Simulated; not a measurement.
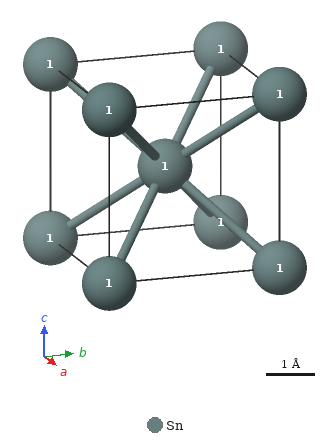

The input geometry (ball-and-stick view of the cell 2 times as large as that of the calculation, set on its symmetry axes, seen slightly off an axis; atoms are numbered from 1 in the order of the input). Near neighbours in the crystal (not all of them lie inside the picture): Sn has 8 Sn at 3.31 Å.

# Geometry relaxation, with input and output: Sn

Sn (Im-3m, 1 atom in the cell), computed with DFT, PBE, PAW with the program's default frozen-core files, scalar-relativistic, no spin polarisation.

The structure was built on a prototype by a generator; it need not be a known phase. It belongs to a series of runs on one base structure; here: cell relaxed at zero pressure. Figures and captions count atoms from 1; the log counts them from 0 in places.

## Log
```
Engine: dft, aarch64-unknown-linux-gnu
Pseudopotentials: kind: paw
Pseudopotential: Sn, paw, valence charge 14, recommended cutoff 420 eV (normal), Sn.paw
Functional definition: PBE
  parameter kappa = 0.804
  parameter beta = 0.06672455060314922
  exchange = pbe_x(kappa = kappa, mu = beta*pi^2/3)
  correlation = pbe_c(beta = beta)
Crystal: 1 atoms, lattice volume = 28.000 Å³
Basis set: ecut = 420 eV, 555 PW (Γ), exchange–correlation on 48×48×48 points (8 copies of the dense FFT grid, shifted against one another)
Bands: 11, of which v1, the nominal top of the filled ones, is band 7 counted from 1 (6 counted from 0)
Symmetry: 48 space group operations
Space group: Im-3m (ITA 229), of the structure as read, at distance tolerance 3.0e-5 Å
k-points: 165 of 4913
Non-local potential: Sn, projectors of the file, l = 0: 2, l = 1: 2, l = 2: 2, l = 3: 2
PAW form: soft (Blöchl's): semilocal exchange-correlation on the pseudo side does not see the compensation charge
PAW one-centre angular grid: Sn, 590 points (default); XC on 64 Gauss nodes
Initial density: superposition of atomic densities (neutral atoms: chi_scale 0, normalization atom), corrected by the library's trained network
Initial wavefunctions: pseudopotential atomic-orbital guess
Functional: x = pbe(κ = 0.804, μ = 0.2195149727645171), c = pbe(β = 0.06672455060314922)
SCF iter   1: F=—  HF=-6024.144822 eV  |F-HF|=—  |Δ(HF+E_count)|=         —  Δρ=4.84e-4  dr2=2.25e-5  ethr=1.77e-3  ⟨swp⟩=5.0  Hψ=10551  notcnv=0
preconditioner: auto → Kerker (q_TF=auto, 2.431 Å⁻¹)  [metal: Δε(μ)=0.078 eV  Ē_g=23.069 eV  σ=0.080 eV  W_gap=0.23  n_scr=12 (ndim 8)  ℏωp=26.3 eV  f_vac=0.000  D(μ)=0.61/eV (n_scr^D=0)]
SCF iter   2: F=—  HF=-6024.144308 eV  |F-HF|=—  |Δ(HF+E_count)|=   5.15e-4  Δρ=3.14e-4  dr2=1.74e-5  ethr=1.60e-7  ⟨swp⟩=2.8  Hψ=4445  notcnv=0
SCF iter   3: F=—  HF=-6024.144322 eV  |F-HF|=—  |Δ(HF+E_count)|=   1.47e-5  Δρ=1.88e-4  dr2=6.51e-6  ethr=1.24e-7  ⟨swp⟩=2.0  Hψ=2799  notcnv=0
SCF iter   4: F=—  HF=-6024.144330 eV  |F-HF|=—  |Δ(HF+E_count)|=   8.13e-6  Δρ=2.91e-5  dr2=1.36e-7  ethr=4.65e-8  ⟨swp⟩=3.0  Hψ=3007  notcnv=0
iter 5 did not close the SCF: its close was put off for the readings that it lacked (scf_convergence_deferred on its scf_iter line)
SCF iter   5: F=-6024.144330 eV  HF=-6024.144330 eV  |F-HF|=5.02e-9  |Δ(HF+E_count)|=   4.09e-9  Δρ=6.71e-6  dr2=6.44e-9  ethr=9.74e-10  ⟨swp⟩=2.0  Hψ=2950  notcnv=0
SCF iter   6: F=-6024.144330 eV  HF=-6024.144330 eV  |F-HF|=4.55e-12  |Δ(HF+E_count)|=   7.22e-9  Δρ=7.75e-7  dr2=1.36e-10  ethr=4.60e-11  ⟨swp⟩=4.8  Hψ=8637  notcnv=0
SCF 1 converged in 6 iterations: F = -6024.144330 eV  dr2 = 1.36e-10
  greatest PAW one-centre occupation: 0.991 electrons in one spin orbital (limit 2), on the Sn atom at site 0 (counted from 0), in its partial waves of l = 2
relax step   1: F+E_penalty+E_count = -6024.14433046 eV  Δ(F+E_penalty+E_count) = +0.000e0 eV  max|allowed force component| = 0.000e0 eV/Å  Δτ_max = 0.0000 Å  P = -0.663 GPa  Ω = 28.000 Å³  (6 SCF iters, dr2 threshold 1.00e-7 eV, accepted)
Crystal: 1 atoms, lattice volume = 27.597 Å³
Initial density: handed on by an earlier stage of this run
Initial wavefunctions: those handed on with the density
iter 1 solved again at ethr=2.71e-8 eV; its pass at ethr=3.10e-3 eV (dr2=3.80e-6 eV) is discarded
SCF iter   1: F=—  HF=-6024.145269 eV  |F-HF|=—  |Δ(HF+E_count)|=         —  Δρ=2.06e-4  dr2=9.07e-6  ethr=2.71e-8  ⟨swp⟩=3.2  Hψ=17243  notcnv=0
eigensolver tolerance schedule calibrated: the retry pair's looser diagonalisation under-reported the residual by θ = 0.58 (0.11/decade); ethr = c·dr2/N_el runs at the constant in force after the calibration composes with the one it found (an armed cap, an earlier calibration), c = 7.6e-2
preconditioner: auto → Kerker (q_TF=auto, 2.437 Å⁻¹)  [metal: Δε(μ)=0.076 eV  Ē_g=23.139 eV  σ=0.080 eV  W_gap=0.23  n_scr=12 (ndim 8)  ℏωp=26.4 eV  f_vac=0.000  D(μ)=0.59/eV (n_scr^D=0)]
SCF iter   2: F=—  HF=-6024.145270 eV  |F-HF|=—  |Δ(HF+E_count)|=   1.76e-7  Δρ=1.37e-4  dr2=3.63e-6  ethr=2.71e-8  ⟨swp⟩=2.0  Hψ=2925  notcnv=0
SCF iter   3: F=—  HF=-6024.145270 eV  |F-HF|=—  |Δ(HF+E_count)|=   3.58e-7  Δρ=2.40e-5  dr2=1.57e-7  ethr=1.96e-8  ⟨swp⟩=2.1  Hψ=2118  notcnv=0
SCF iter   4: F=-6024.145270 eV  HF=-6024.145270 eV  |F-HF|=1.95e-9  |Δ(HF+E_count)|=   9.48e-9  Δρ=5.09e-6  dr2=5.17e-9  ethr=5.41e-10  ⟨swp⟩=7.5  Hψ=8716  notcnv=0
SCF 2 converged in 4 iterations: F = -6024.145270 eV  dr2 = 5.17e-9
relax step   2: F+E_penalty+E_count = -6024.14526998 eV  Δ(F+E_penalty+E_count) = -9.395e-4 eV  max|allowed force component| = 0.000e0 eV/Å  Δτ_max = 0.0000 Å  P = -0.010 GPa  Ω = 27.597 Å³  energy of the carried Pulay correction = +8.095e-5 eV  (4 SCF iters, dr2 threshold 1.00e-7 eV, accepted)
Initial wavefunctions: pseudopotential atomic-orbital guess (no wavefunctions were taken with the density)
iter 1 solved again at ethr=5.72e-8 eV; its pass at ethr=3.10e-3 eV (dr2=8.01e-6 eV) is discarded
SCF iter   1: F=—  HF=-6024.145189 eV  |F-HF|=—  |Δ(HF+E_count)|=         —  Δρ=1.40e-5  dr2=1.15e-8  ethr=5.72e-8  ⟨swp⟩=2.9  Hψ=15217  notcnv=0
preconditioner: auto → Kerker (q_TF=auto, 2.437 Å⁻¹)  [metal: Δε(μ)=0.076 eV  Ē_g=23.143 eV  σ=0.080 eV  W_gap=0.22  n_scr=12 (ndim 8)  ℏωp=26.4 eV  f_vac=0.000  D(μ)=0.59/eV (n_scr^D=0)]
SCF iter   2: F=—  HF=-6024.145190 eV  |F-HF|=—  |Δ(HF+E_count)|=   1.10e-6  Δρ=7.40e-6  dr2=5.01e-9  ethr=8.22e-11  ⟨swp⟩=2.0  Hψ=2972  notcnv=0
SCF iter   3: F=—  HF=-6024.145190 eV  |F-HF|=—  |Δ(HF+E_count)|=   5.67e-9  Δρ=1.72e-6  dr2=7.34e-10  ethr=3.58e-11  ⟨swp⟩=2.9  Hψ=2883  notcnv=0
SCF iter   4: F=—  HF=-6024.145190 eV  |F-HF|=—  |Δ(HF+E_count)|=  7.28e-11  Δρ=2.95e-7  dr2=1.35e-11  ethr=5.24e-12  ⟨swp⟩=2.8  Hψ=2709  notcnv=0
SCF iter   5: F=-6024.145190 eV  HF=-6024.145190 eV  |F-HF|=3.64e-12  |Δ(HF+E_count)|=  7.28e-12  Δρ=4.17e-8  dr2=5.37e-13  ethr=1.00e-12  ⟨swp⟩=5.1  Hψ=6517  notcnv=0
SCF 3 converged in 5 iterations: F = -6024.145190 eV  dr2 = 5.37e-13
relax step   3: F+E_penalty+E_count = -6024.14519047 eV  Δ(F+E_penalty+E_count) = +7.951e-5 eV  max|allowed force component| = 0.000e0 eV/Å  Δτ_max = 0.0000 Å  P = -0.010 GPa  Ω = 27.597 Å³  stress off target by 1.03e-2 GPa  SCF on the basis re-selected at this cell (its energy is not comparable with the rows above)  (5 SCF iters)
```

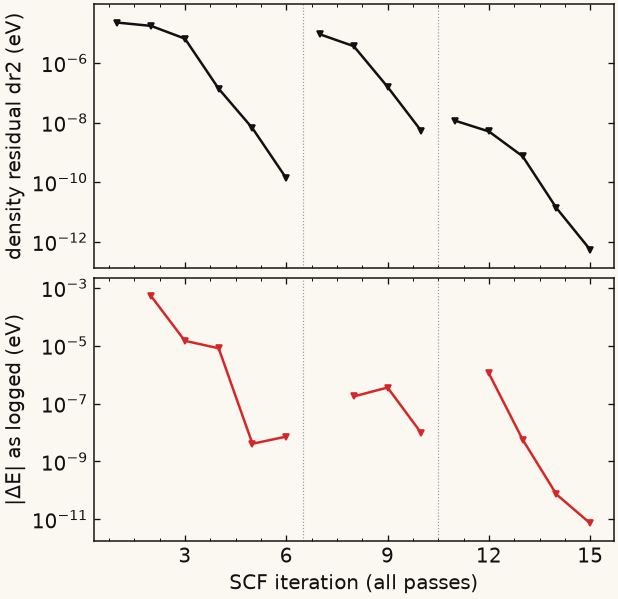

Convergence of the self-consistent field: density residual dr2 and size of the energy change against the SCF iteration. The dotted lines part the SCF passes of the relaxation: geometry steps, rejected trials and re-solves on a re-selected basis. The passes take 6, 4 and 5 iterations.

```
basis re-selected at this cell: Δ(F+E_penalty+E_count) = +7.951e-5 eV, ΔP = -0.001 GPa vs the last step (what re-selecting the basis moved, of the pressure what is left beyond the Pulay correction that the steps carried, after the strain that the cell walked since its last selection, with what the two solves' SCF thresholds leave and, on support functions, any second-order correction that the steps lacked; it is no measure of the basis error at this ecutwfc). This SCF's stress stands 1.03e-2 GPa from its target on what of the cell is left free (relax.cell.stress_tol is 5.00e-2 GPa) and its largest allowed force component is 0.00e0 eV/Å (relax.f_tol is 5.00e-3 eV/Å): within both
SCF converged after 5 iterations
Free energy (F): -6024.145190 eV
Harris-Foulkes:  -6024.145190 eV  (|F-HF|=3.64e-12)
Internal energy: -6024.132636 eV  (E = F + TS)
E sigma→0 (E₀):  -6024.138913 eV
Entropy (-TS):   -0.012554 eV (-12.554 meV/atom)
Fermi energy:    10.643979 eV
--- Per-component energies (eV) ---
  E_band       = -83.919624
  E_kinetic    = 185.751751
  E_local      = -833.551077  (includes V_loc(G=0)·N_el)
  E_nonlocal   = -32.698719
  E_hartree    = 522.815014
  E_xc         = -382.769044
  E_vxc        = -96.155558  (∫ρ·V_xc dr)
  E_paw        = -4134.845209  (= ΣΔE_a)
  E_vpaw       = -352.896069  (= ΣTr[D̂ρ^β])
  E_aug_tail   = -0.000000  (compensation charges beyond the density's cutoff)
  E_ewald      = -1348.835352
  E_smearing   = -0.012554  (= −TS)
  E_closure    = 0.000000  (closes the sum)
  Σ components = -6024.145190   (vs F -6024.145190, Δ=0.00e0)
--- Forces (eV/Å), atoms counted from 1 ---
  atom   1  Sn     0.00000000     0.00000000     0.00000000
  max |Σ_I F_I| component: 8.38e-31 eV/Å
--- Stress (GPa, compression-positive) ---
       -0.010341      -0.000000       0.000000
        0.000000      -0.010341       0.000000
       -0.000000       0.000000      -0.010341
  P = ⅓ Tr σ = -0.0103 GPa (-0.103 kbar)
--- Band table (eV; the first three rows and the last of 165) ---
  k-point 0: bands = ["-10.9239", "-10.9239", "-10.9239", "-10.7921", "-10.7921", "-0.3396", "18.4675", "18.4675", "18.4675", "22.7105", "22.7105"]
  k-point 1: bands = ["-10.9254", "-10.9217", "-10.9170", "-10.7938", "-10.7923", "-0.2651", "17.7991", "18.1635", "18.3713", "21.7633", "22.0008"]
  k-point 2: bands = ["-10.9296", "-10.9157", "-10.8969", "-10.7983", "-10.7929", "-0.0416", "16.2504", "17.4678", "18.0917", "20.8629", "21.2065"]
  k-point 164: bands = ["-10.9407", "-10.9393", "-10.7339", "-10.7339", "-10.7334", "7.8519", "10.2199", "10.2199", "10.2261", "14.5040", "14.7525"]
--- Relaxed structure (2 steps of the walk, 2 accepted, 1 SCFs on fresh bases) ---
  F+E_penalty+E_count = -6024.14519047 eV   max|allowed force component| = 0.000e0 eV/Å   (the final SCF, on the basis selected at the relaxed cell)
  cell:  # Å, volume = 27.5967 Å³
    - [-1.9037015152194985, 1.9037015152194985, 1.9037015152194985]
    - [1.9037015152194985, -1.9037015152194985, 1.9037015152194985]
    - [1.9037015152194985, 1.9037015152194985, -1.9037015152194985]
  atoms:
    - { symbol: Sn, position: [0.0, 0.0, 0.0] }
```

## File rho_z.tsv
```
# z_ang	rho[e/angstrom^3]
# format = dft-planar-average/11
# lattice	-1.903701515	1.903701515	1.903701515
# lattice	1.903701515	-1.903701515	1.903701515
# lattice	1.903701515	1.903701515	-1.903701515
# sites	1
# site	50	0.000000000	0.000000000	0.000000000
0.000000	1.282607e0
0.137388	1.220829e0
0.274776	1.056753e0
0.412163	8.415471e-1
0.549551	6.289821e-1
0.686939	4.538284e-1
0.824327	3.269246e-1
0.961715	2.427770e-1
1.099103	1.898323e-1
1.236490	1.573380e-1
1.373878	1.379341e-1
1.511266	1.275272e-1
1.648654	1.242348e-1
1.786042	1.275272e-1
1.923430	1.379341e-1
2.060817	1.573380e-1
2.198205	1.898323e-1
2.335593	2.427770e-1
2.472981	3.269246e-1
2.610369	4.538284e-1
2.747756	6.289821e-1
2.885144	8.415471e-1
3.022532	1.056753e0
3.159920	1.220829e0
```

## File v_z.tsv
```
# z_ang	v_es[eV]	v_tot[eV]
# format = dft-planar-average/11
# xc	pbe
# density_cutoff_ev	1680
# datasets	Sn=:simpson_from_first_knot:soft
# lattice	-1.903701515	1.903701515	1.903701515
# lattice	1.903701515	-1.903701515	1.903701515
# lattice	1.903701515	1.903701515	-1.903701515
# sites	1
# site	50	0.000000000	0.000000000	0.000000000
0.000000	8.415660e0	-5.221086e0
0.137388	8.192989e0	-5.290287e0
0.274776	7.609093e0	-5.436637e0
0.412163	6.889119e0	-5.495915e0
0.549551	6.324765e0	-5.263757e0
0.686939	6.180821e0	-4.574996e0
0.824327	6.603770e0	-3.376934e0
0.961715	7.557646e0	-1.780925e0
1.099103	8.809635e0	-5.384588e-2
1.236490	1.001049e1	1.477027e0
1.373878	1.087073e1	2.560502e0
1.511266	1.132922e1	3.149743e0
1.648654	1.147110e1	3.333909e0
1.786042	1.132922e1	3.149743e0
1.923430	1.087073e1	2.560502e0
2.060817	1.001049e1	1.477027e0
2.198205	8.809635e0	-5.384588e-2
2.335593	7.557646e0	-1.780925e0
2.472981	6.603770e0	-3.376934e0
2.610369	6.180821e0	-4.574996e0
2.747756	6.324765e0	-5.263757e0
2.885144	6.889119e0	-5.495915e0
3.022532	7.609093e0	-5.436637e0
3.159920	8.192989e0	-5.290287e0
```

## Trajectory as extended XYZ (Å, eV, eV/Å), 3 frames, from step=1 to step=3
```
1
Lattice="-1.9129 1.9129 1.9129 1.9129 -1.9129 1.9129 1.9129 1.9129 -1.9129" Properties=species:S:1:pos:R:3:forces:R:3 step=1 energy=-6024.14433 pressure_GPa=-0.66
Sn    0.0000    0.0000    0.0000    0.0000   0.0000   0.0000
1
Lattice="-1.9037 1.9037 1.9037 1.9037 -1.9037 1.9037 1.9037 1.9037 -1.9037" Properties=species:S:1:pos:R:3:forces:R:3 step=2 energy=-6024.14527 pressure_GPa=-0.01
Sn    0.0000    0.0000    0.0000    0.0000   0.0000   0.0000
1
Lattice="-1.9037 1.9037 1.9037 1.9037 -1.9037 1.9037 1.9037 1.9037 -1.9037" Properties=species:S:1:pos:R:3:forces:R:3 step=3 energy=-6024.14519 pressure_GPa=-0.01
Sn    0.0000    0.0000    0.0000    0.0000   0.0000   0.0000
```

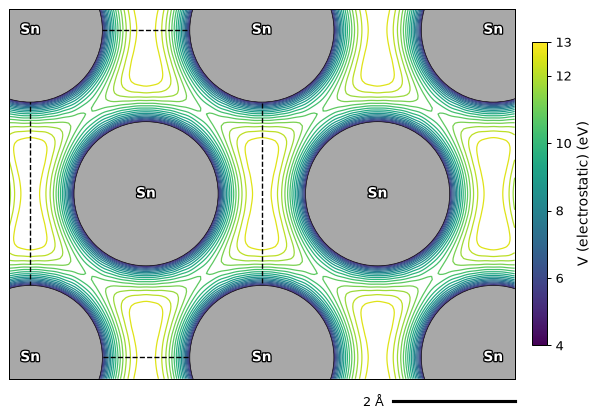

Electrostatic potential (local pseudopotential plus Hartree) felt by an electron on the (110) plane of the conventional cell. Grey discs, where drawn, cover atomic cores. Outside the cores the potential energy rises away from the atoms and is highest about 2.0 Å from the nearest atoms; outside the discs it spans about 8 eV, and its zero is arbitrary. Core electrons are frozen (PAW), so the fields are smoothed inside the atomic spheres.

The run was set up as follows.

## Input file
```yaml
crystal:
  lattice:
    - [-1.9129311828, 1.9129311828, 1.9129311828]
    - [1.9129311828, -1.9129311828, 1.9129311828]
    - [1.9129311828, 1.9129311828, -1.9129311828]
  atoms:
    - { symbol: Sn, position: [0.0, 0.0, 0.0] }
kpoints:
  mp_grid: { grid: [17, 17, 17] }
scf:
  occupations: { method: fermi_dirac, width: 0.08 }
hamiltonian:
  xc: pbe
  pseudopotentials: { kind: paw }
output:
  forces: true
  stress: true
  write_density: true
  write_potential: true
  elf: true
  volumetric_format: npy
relax:
  f_tol: 0.005
  max_steps: 40
  cell: {}
```

Run as:
```bash
dft run input.yaml --threads 1 --pin off --max-ram 3584MiB --backend cpu --events-out ev --progress --plain --runs-dir out
```

## Key numbers

| quantity | value |
| --- | --- |
| outcome | converged |
| space group (tolerance 0.01 Å) | Im-3m (229) |
| electrons treated | 14 |
| free energy | −6024.1452 eV |
| Fermi energy | 10.644 eV |
| pressure | −0.01 GPa |
| final volume | 27.60 Å³ |
| largest force (length of the vector) at the end | under 0.001 eV/Å |
| final cell | a = 3.297 Å, b = 3.297 Å, c = 3.297 Å, α = 109.47°, β = 109.47°, γ = 109.47° |
| hardware | 1 thread of Arm Neoverse V2, 112 GiB of memory available, shared host |
| wall time | 6.7 s |
| peak memory | 0.34 GiB |
